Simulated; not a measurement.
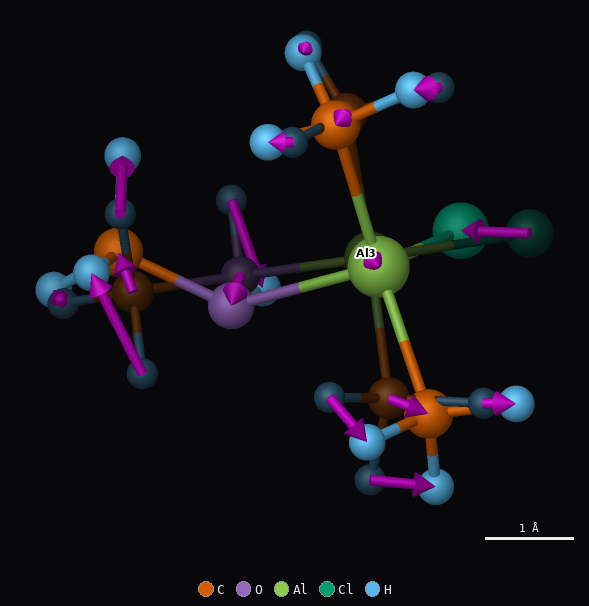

This is a relaxation of C$_{3}$H$_{10}$AlClO (coarse preliminary run). The starting structure is drawn faded, the final one solid; purple arrows show the displacements, at their true length. The two geometries are superimposed by the best rigid fit.

A ball-and-stick model, seen at a tilt.

The start comes from a force field.

Level of theory: RKS PBE-D4/def2-SVP.

Input file:
```yaml
crystal:
  periodic: [false, false, false]
  atoms:
    - {symbol: C, position_ang: [1.154000, -1.623100, 0.527100]}
    - {symbol: O, position_ang: [1.370800, -0.232800, 0.819800]}
    - {symbol: Al, position_ang: [-0.016600, 0.859800, 0.159000]}
    - {symbol: C, position_ang: [-0.042900, 0.696400, -1.811300]}
    - {symbol: C, position_ang: [-1.720700, 0.341200, 0.982600]}
    - {symbol: Cl, position_ang: [0.467300, 2.975700, 0.682100]}
    - {symbol: H, position_ang: [0.207500, -1.921100, 1.031700]}
    - {symbol: H, position_ang: [1.060400, -1.734900, -0.589400]}
    - {symbol: H, position_ang: [1.942500, -2.191900, 0.935500]}
    - {symbol: H, position_ang: [2.174000, 0.018800, 0.307800]}
    - {symbol: H, position_ang: [-0.707200, -0.224900, -2.039700]}
    - {symbol: H, position_ang: [0.920700, 0.616800, -2.223400]}
    - {symbol: H, position_ang: [-0.678600, 1.604600, -2.237500]}
    - {symbol: H, position_ang: [-2.157400, -0.530600, 0.498100]}
    - {symbol: H, position_ang: [-1.566500, 0.097000, 2.076600]}
    - {symbol: H, position_ang: [-2.430200, 1.226200, 0.925200]}
basis:
  gaussian: {orbitals: def2-SVP}
hamiltonian: {xc: pbe, dispersion: d4}
relax: {f_tol: 0.03, max_steps: 200}
```

Launched with:
```bash
dft run in.yaml --threads 4 --pin off --events-out ev --progress --plain --max-ram 11315MiB
```

> Which element moves most?

Hydrogen: up to 1.32 Å, against 0.88 Å for chlorine.

> Describe the change and its energy.

The largest move after the best rigid fit is that of H7, 1.32 Å. Largest moves by element: H 1.32 Å, Cl 0.88 Å, O 0.53 Å, C 0.50 Å, Al 0.31 Å. Near-neighbour distances that change, for instance: O2–Al3 1.886 → 2.025 Å, C4–H13 1.188 → 1.112 Å, C1–H9 1.055 → 1.108 Å, C4–H11 1.159 → 1.112 Å. Among the angles between lasting bonds that change: O2–Al3–Cl6 107.9° → 86.6°, C1–O2–Al3 112.2° → 125.0°, C4–Al3–C5 112.6° → 123.4°. Among other motions, groups turn about O2–Al3 by about 60°, Al3–C5 by about 20°. Over 17 accepted moves (18 points after the start) the energy falls by 82.8 kJ/mol. The largest force component goes from 3.6 to 0.028 eV/Å. The line search rejected the trial step at point 4 of the run, counted from 0. The forces were under the threshold at step 15 (counted from 0), but the run went on from there. The run took 41 s on 4 threads of Arm Neoverse V2, on a shared host.
